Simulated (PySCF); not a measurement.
Spin–spin coupling calculation of C₃H₈O₄S

System: C₃H₈O₄S, SMILES C[O+](C)CS(=O)(=O)[O-].
Method: B97-D/pcSseg-0 indirect spin-spin coupling, non-relativistic, IEF-PCM benzene (PySCF 2.14.0).

The geometry comes from this level: GFN2-xTB. It belongs to a series of runs on one base structure; here: solvent benzene; B97-D/pcSseg-0. Figures and captions count atoms from 1; the log counts them from 0 in places.

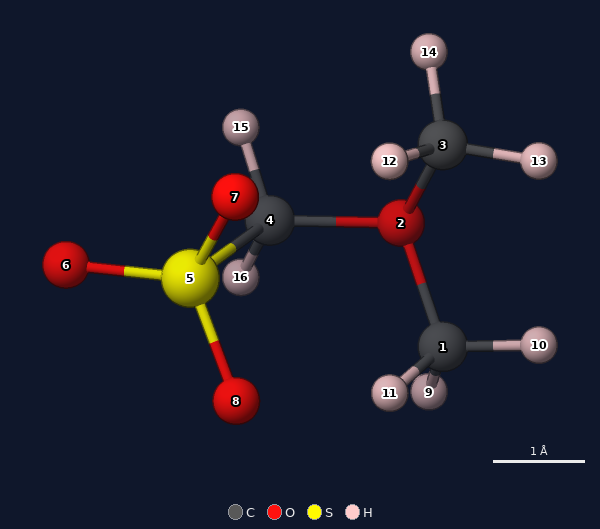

**Figure 1.** The structure (ball-and-stick view, seen at a tilt; atoms are numbered from 1 in the order of the input). Bond lengths as drawn: C–H 1.09 to 1.10 Å, C–O 1.45 Å, C–S 1.91 Å and O–S 1.43 to 1.45 Å.

Input file
```
{"job": {"kind": "j", "xc": "B97-D", "basis": "pcSseg-0", "solvent": "benzene"}, "charge": 0, "multiplicity": 1}
C      0.809066    -1.311994     0.486528
O      0.665248    -0.445944    -0.668259
C      1.353681     0.819434    -0.497889
C     -0.740778    -0.212290    -0.941011
S     -1.678358     0.682396     0.461507
O     -2.994844     0.748137    -0.102160
O     -0.950097     1.932231     0.579651
O     -1.488972    -0.213084     1.588066
H      0.508594    -2.311481     0.173210
H      1.855240    -1.323500     0.782123
H      0.152782    -0.969707     1.300332
H      0.777506     1.477870     0.168719
H      2.352073     0.621517    -0.115720
H      1.425716     1.276716    -1.484346
H     -0.824619     0.408082    -1.827830
H     -1.229838    -1.169439    -1.092420
```

The first line tells a small driver script what to run in PySCF; the rest is the geometry in Å.

Hardware: 1 CPU thread, shared host.

Launch command:
```bash
OMP_NUM_THREADS=1 python <driver script> task.json out
```

What the program printed
```
coarse grid: 14192 points
cycle   1  E = -815.7629329259  dE =  2.159e+00  |g| = 1.518e+00  |ddm| = 4.529e+00
cycle   2  E = -812.1878202608  dE =  3.575e+00  |g| = 3.764e+00  |ddm| = 1.018e+01
cycle   3  E = -816.0096658537  dE = -3.822e+00  |g| = 8.791e-01  |ddm| = 9.207e+00
cycle   4  E = -816.2180379735  dE = -2.084e-01  |g| = 1.731e-01  |ddm| = 1.539e+00
cycle   5  E = -816.2196889430  dE = -1.651e-03  |g| = 1.583e-01  |ddm| = 4.131e-01
cycle   6  E = -816.2245172568  dE = -4.828e-03  |g| = 3.208e-02  |ddm| = 1.766e-01
cycle   7  E = -816.2246094369  dE = -9.218e-05  |g| = 2.577e-02  |ddm| = 7.450e-02
cycle   8  E = -816.2247347336  dE = -1.253e-04  |g| = 3.406e-03  |ddm| = 3.271e-02
cycle   9  E = -816.2247373679  dE = -2.634e-06  |g| = 7.006e-04  |ddm| = 4.422e-03
final grid: 133184 points
cycle  10  E = -816.1869698807  dE =  8.111e-06  |g| = 1.943e-02  |ddm| = 4.059e-02
cycle  11  E = -816.1867192104  dE =  2.507e-04  |g| = 3.961e-02  |ddm| = 8.439e-02
cycle  12  E = -816.1870415219  dE = -3.223e-04  |g| = 2.880e-03  |ddm| = 6.082e-02
cycle  13  E = -816.1870432683  dE = -1.746e-06  |g| = 9.878e-04  |ddm| = 4.473e-03
cycle  14  E = -816.1870434366  dE = -1.683e-07  |g| = 2.507e-04  |ddm| = 1.361e-03
cycle  15  E = -816.1870434483  dE = -1.172e-08  |g| = 8.371e-05  |ddm| = 3.800e-04
cycle  16  E = -816.1870434496  dE = -1.362e-09  |g| = 1.531e-05  |ddm| = 1.276e-04
cycle  17  E = -816.1870434497  dE = -5.275e-11  |g| = 2.692e-06  |ddm| = 1.817e-05
```

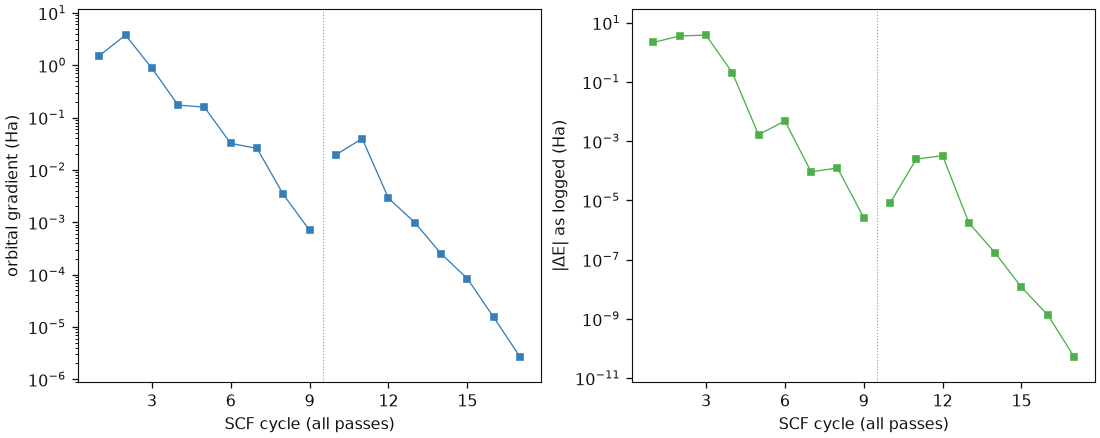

**Figure 2.** Convergence of the self-consistent field: orbital gradient and size of the energy change against the SCF cycle. The dotted line marks the change from a coarse to the final integration grid. The first 9 cycles use a coarse grid, the final grid takes over at cycle 10, and the field converges after 17 cycles in all.

```
converged SCF energy = -816.1870434497

Indirect spin-spin couplings (Hz)
  i      j    bonds     total        FC       PSO       DSO        SD
  0 C    1 O    1     12.823    15.194    -2.207    -0.164         -
  0 C    2 C    2      1.028     1.279    -0.250    -0.001         -
  0 C    3 C    2     -0.796    -0.703    -0.131     0.038         -
  0 C    4 S    3     -0.539    -0.540    -0.011     0.012         -
  0 C    5 O    4     -0.333    -0.467     0.084     0.050         -
  0 C    6 O    4     -0.199    -0.134    -0.079     0.014         -
  0 C    7 O    4    -18.476   -18.340    -0.087    -0.050         -
  0 C    8 H    1    151.161   150.159     0.046     0.956         -
  0 C    9 H    1    152.882   151.882     0.054     0.946         -
  0 C   10 H    1    160.612   159.524    -0.052     1.140         -
  0 C   11 H    3      0.046     0.032    -0.013     0.027         -
  0 C   12 H    3      2.282     2.143    -0.002     0.141         -
  0 C   13 H    3      6.352     6.699     0.168    -0.515         -
  0 C   14 H    3      4.842     5.158     0.186    -0.502         -
  0 C   15 H    3      1.150     0.933     0.046     0.171         -
  1 O    2 C    1     12.900    15.269    -2.205    -0.164         -
  1 O    3 C    1     24.025    25.850    -1.635    -0.190         -
  1 O    8 H    2     -7.295    -6.765    -0.486    -0.044         -
  1 O    9 H    2     -4.328    -3.697    -0.612    -0.019         -
  1 O   10 H    2      0.880     1.029    -0.077    -0.073         -
  1 O   11 H    2      0.883     1.036    -0.080    -0.072         -
  1 O   12 H    2     -4.314    -3.683    -0.611    -0.019         -
  1 O   13 H    2     -7.272    -6.742    -0.486    -0.044         -
  1 O   14 H    2     -6.557    -5.936    -0.545    -0.076         -
  1 O   15 H    2     -6.504    -5.883    -0.546    -0.075         -
  2 C    3 C    2     -0.802    -0.708    -0.132     0.038         -
  2 C    4 S    3     -0.556    -0.556    -0.012     0.012         -
  2 C    5 O    4     -0.335    -0.471     0.085     0.051         -
  2 C    6 O    4    -18.269   -18.135    -0.084    -0.049         -
  2 C    7 O    4     -0.190    -0.127    -0.077     0.013         -
  2 C    8 H    3      6.367     6.713     0.168    -0.515         -
  2 C    9 H    3      2.285     2.146    -0.002     0.141         -
  2 C   10 H    3      0.054     0.039    -0.013     0.028         -
  2 C   11 H    1    160.619   159.531    -0.053     1.141         -
  2 C   12 H    1    153.000   151.999     0.054     0.947         -
  2 C   13 H    1    151.181   150.178     0.046     0.957         -
  2 C   14 H    3      1.115     0.901     0.045     0.169         -
  2 C   15 H    3      4.857     5.173     0.186    -0.503         -
  3 C    4 S    1    -16.908   -16.840    -0.154     0.085         -
  3 C    5 O    2    -14.993   -14.950    -0.029    -0.014         -
  3 C    6 O    2     -7.629    -7.779     0.157    -0.008         -
  3 C    7 O    2     -7.618    -7.764     0.153    -0.008         -
  3 C    8 H    3      0.484     0.343     0.031     0.110         -
  3 C    9 H    3      5.521     5.830     0.153    -0.463         -
  3 C   10 H    3      1.540     1.352    -0.149     0.338         -
  3 C   11 H    3      1.552     1.363    -0.149     0.338         -
  3 C   12 H    3      5.506     5.816     0.153    -0.463         -
  3 C   13 H    3      0.467     0.326     0.030     0.111         -
  3 C   14 H    1    165.287   164.108    -0.150     1.329         -
  3 C   15 H    1    165.297   164.118    -0.150     1.329         -
  4 S    8 H    4      0.159     0.183    -0.005    -0.020         -
  4 S    9 H    4     -0.155    -0.100     0.004    -0.059         -
  4 S   10 H    4     -0.230    -0.229    -0.123     0.123         -
  4 S   11 H    4     -0.230    -0.228    -0.128     0.125         -
  4 S   12 H    4     -0.157    -0.101     0.003    -0.059         -
  4 S   13 H    4      0.156     0.180    -0.005    -0.019         -
  4 S   14 H    2      0.326     0.277    -0.033     0.082         -
  4 S   15 H    2      0.328     0.280    -0.034     0.082         -
  5 O    9 H    5      0.187    -0.041    -0.002     0.230         -
  5 O   10 H    5      0.431     0.146     0.042     0.242         -
  5 O   11 H    5      0.440     0.148     0.047     0.246         -
  5 O   12 H    5      0.186    -0.043    -0.001     0.231         -
  5 O   14 H    3      0.338     0.501    -0.099    -0.065         -
  5 O   15 H    3      0.332     0.498    -0.098    -0.068         -
  6 O    8 H    5      0.152     0.009    -0.049     0.192         -
  6 O   11 H    5      5.584     5.752     0.467    -0.634         -
  6 O   13 H    5      0.728     0.812    -0.021    -0.063         -
  6 O   14 H    3      0.494     0.627    -0.084    -0.049         -
  6 O   15 H    3     -0.453    -0.795     0.026     0.315         -
  7 O    8 H    5      0.734     0.816    -0.023    -0.059         -
  7 O   10 H    5      5.685     5.861     0.460    -0.636         -
  7 O   14 H    3     -0.451    -0.792     0.025     0.315         -
  7 O   15 H    3      0.495     0.626    -0.085    -0.046         -
  8 H    9 H    2    -12.642   -11.443     0.855    -2.054         -
  8 H   10 H    2    -11.299   -10.716     0.737    -1.320         -
  8 H   11 H    4     -1.459    -0.391     0.645    -1.713         -
  8 H   12 H    4     -0.687     0.214     0.522    -1.423         -
  8 H   13 H    4     -0.269     0.905     0.690    -1.864         -
  8 H   14 H    4     -1.021    -0.122     0.566    -1.465         -
  8 H   15 H    4      0.958    -0.201    -0.776     1.935         -
  9 H   10 H    2    -10.559    -9.755     0.820    -1.624         -
  9 H   12 H    4      0.854    -0.519    -0.985     2.358         -
  9 H   13 H    4     -0.685     0.215     0.522    -1.422         -
  9 H   15 H    4     -1.000    -0.007     0.631    -1.624         -
 10 H   11 H    4      0.722    -0.081    -0.659     1.462         -
 10 H   13 H    4     -1.461    -0.393     0.645    -1.713         -
 10 H   14 H    4     -1.325    -0.260     0.594    -1.659         -
 10 H   15 H    4      0.491     0.181    -0.243     0.553         -
 11 H   12 H    2    -10.541    -9.734     0.820    -1.627         -
 11 H   13 H    2    -11.333   -10.757     0.732    -1.308         -
 11 H   14 H    4      0.488     0.186    -0.236     0.538         -
 11 H   15 H    4     -1.321    -0.256     0.593    -1.657         -
 12 H   13 H    2    -12.639   -11.442     0.855    -2.053         -
 12 H   14 H    4     -1.004    -0.010     0.631    -1.625         -
 13 H   14 H    4      0.959    -0.198    -0.775     1.932         -
 13 H   15 H    4     -1.029    -0.126     0.568    -1.471         -
 14 H   15 H    2    -11.428   -10.912     0.794    -1.310         -
```

Results in brief

| quantity | value |
| --- | --- |
| outcome | converged |
| total energy | −816.187043 hartree |
| HOMO | −5.93 eV |
| LUMO | −0.67 eV |
| dipole moment | 10.21 D |
| wall time | 8.9 s |
| peak memory | 0.53 GiB |

Notes

Settings chosen away from the usual ones: solvent benzene; B97-D/pcSseg-0.

Hardware: one thread of Intel Xeon Platinum 8488C. The machine was shared with other jobs.
